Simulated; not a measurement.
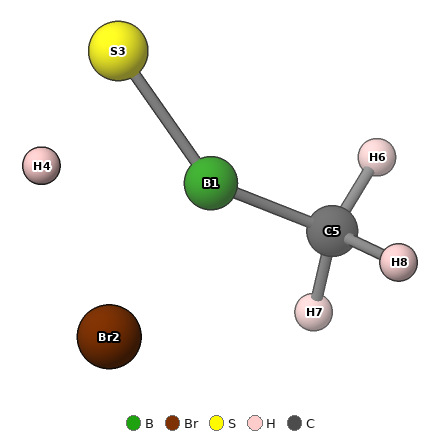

The system is the reacting system CH₄BBrS (fragments CH₄BBrS where the first distance is long, CH₃BS + BrH where the second is long); the picture shows the reference structure. Coordinates scanned: (1) distance Br2–H4 (bond that forms); (2) distance S3–H4 (bond that breaks). Relaxed at each point: all other coordinates. Grid: 13 × 13 points. Points are written as (first, second). Energies: kcal/mol, counted from the lowest grid point. Energies and slopes of some neighbouring points disagree (a jump in structure or state, or too coarse a mesh). The reference is spin-restricted, so regions where a bond is pulled apart into radicals lie too high. Method: RKS PBE-D4/def2-SVP.

Its coordinates:

```xyz
8

B    -0.3978   -0.1089   -0.1286
Br    0.7403   -0.8722   -2.0764
S    -2.0851   -0.4477   -0.4059
H    -1.2382   -1.0229   -1.8702
C     0.5577    0.4981    0.9230
H    -0.0055    0.8432    1.8142
H     1.1155    1.3585    0.4982
H     1.3133   -0.2482    1.2457
```

Range: distance Br2–H4 (bond that forms) from 1.359 to 2.559 Å; distance S3–H4 (bond that breaks) from 1.224 to 2.724 Å.

Q: What landscape does the calculation give?

A: The lowest grid point is at (2.559 Å, 1.384 Å). It lies at the edge of the scanned range, so the true minimum may lie outside. Some other grid points that lie below all their computed neighbours, which need not make them true minima: (1.487 Å, 2.418 Å) (24 kcal/mol higher). The highest grid point, (1.359 Å, 1.224 Å), lies 110 kcal/mol above the lowest.

| second ↓, first → | 1.359 | 1.413 | 1.487 | 1.571 | 1.663 | 1.761 | 1.864 | 1.971 | 2.082 | 2.197 | 2.314 | 2.435 | 2.559 |
| --- | --- | --- | --- | --- | --- | --- | --- | --- | --- | --- | --- | --- | --- |
| 2.724 | 26 | 24 | 25 | 27 | 33 | 40 | 48 | 56 | 63 | 69 | 74 | 78 | 82 |
| 2.569 | 26 | 24 | 24 | 27 | 32 | 39 | 46 | 64 | 68 | 70 | 73 | 74 | 76 |
| 2.418 | 27 | 25 | 24 | 27 | 31 | 38 | 45 | 59 | 62 | 64 | 66 | 68 | 69 |
| 2.271 | 28 | 25 | 25 | 27 | 31 | 37 | 51 | 54 | 56 | 58 | 59 | 60 | 60 |
| 2.128 | 29 | 26 | 25 | 27 | 31 | 44 | 46 | 47 | 49 | 50 | 50 | 51 | 51 |
| 1.989 | 31 | 28 | 27 | 28 | 31 | 39 | 40 | 40 | 41 | 41 | 41 | 41 | 41 |
| 1.855 | 34 | 31 | 29 | 29 | 35 | 34 | 33 | 33 | 32 | 32 | 31 | 31 | 30 |
| 1.726 | 39 | 35 | 32 | 36 | 32 | 29 | 27 | 26 | 24 | 23 | 22 | 21 | 20 |
| 1.604 | 47 | 42 | 38 | 36 | 30 | 26 | 22 | 19 | 17 | 15 | 13 | 12 | 10 |
| 1.489 | 58 | 51 | 46 | 39 | 31 | 24 | 19 | 15 | 12 | 9 | 7 | 5 | 3 |
| 1.384 | 72 | 65 | 57 | 45 | 35 | 26 | 20 | 15 | 10 | 7 | 4 | 2 | 0 |
| 1.291 | 91 | 82 | 69 | 55 | 43 | 33 | 25 | 19 | 14 | 9 | 6 | 4 | 2 |
| 1.224 | 110 | 100 | 83 | 67 | 53 | 42 | 33 | 26 | 20 | 16 | 12 | 9 | 7 |

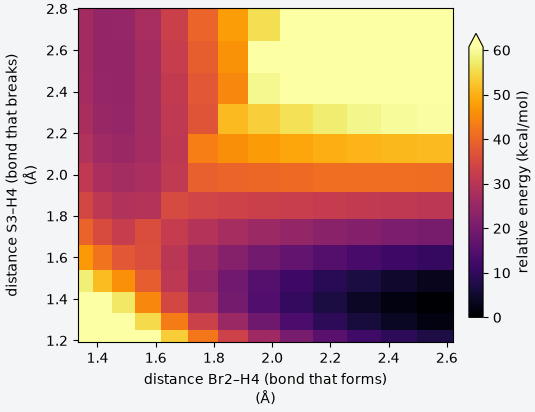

The picture shows one coloured cell a grid point, one colour for all values above the top of the scale.

Each point was launched as `dft run input.yaml --threads 1 --pin off --max-ram 2560MiB --backend cpu --events-out ev --progress --plain --runs-dir out`. Time for the 169 points that were run: 34 min on 1 thread of Intel(R) Xeon(R) Platinum 8259CL CPU @ 2.50GHz (Skylake/Cascade Lake), with other jobs on the host.
